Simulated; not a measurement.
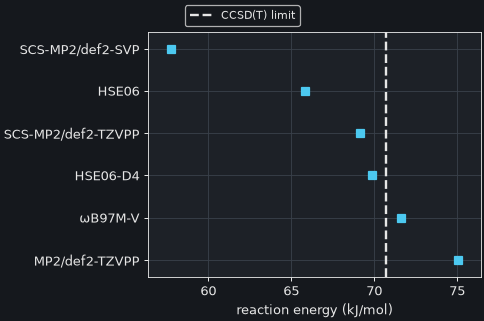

Electronic reaction energy of CH₂ClF₃Si (FC(F)(F)[SiH2]Cl) + H₂ ([H][H]) → CH₃F₃Si (FC(F)(F)[SiH3]) + HCl (Cl) (SMILES in brackets) at several levels (functionals in def2-TZVPP unless a basis is named), isolated molecules at PBE0-D4 triple-zeta geometries, minima by their frequencies, no zero-point or thermal terms. The line is frozen-core CCSD(T) at the basis limit (MP2 extrapolated from triple and quadruple zeta, plus CCSD(T) less MP2 in a smaller set). No dispersion term is added to HSE06. The distance of SCS-MP2/def2-SVP, SCS-MP2/def2-TZVPP and MP2/def2-TZVPP to the limit includes basis error. The limit lies 5.5 kJ/mol from CCSD(T)/def2-TZVPP, so the line itself is uncertain by a part of that.

Q: What do zero-point energy and temperature add?

A: Zero-point change 6.6 kJ/mol; at 298.15 K and 1 bar the CCSD(T) limit plus thermal terms gives an enthalpy of reaction of 74.9 and a free energy of 70.6 kJ/mol (harmonic PBE0-D4 modes, ideal gas).

Q: Give the values.

A:
```
             level  kJ/mol  less CCSD(T) limit
  SCS-MP2/def2-SVP    57.8               −12.9
             HSE06    65.9                −4.8
SCS-MP2/def2-TZVPP    69.1                −1.5
          HSE06-D4    69.9                −0.8
           ωB97M-V    71.6                 0.9
    MP2/def2-TZVPP    75.0                 4.4
     CCSD(T) limit    70.7                 0.0
```
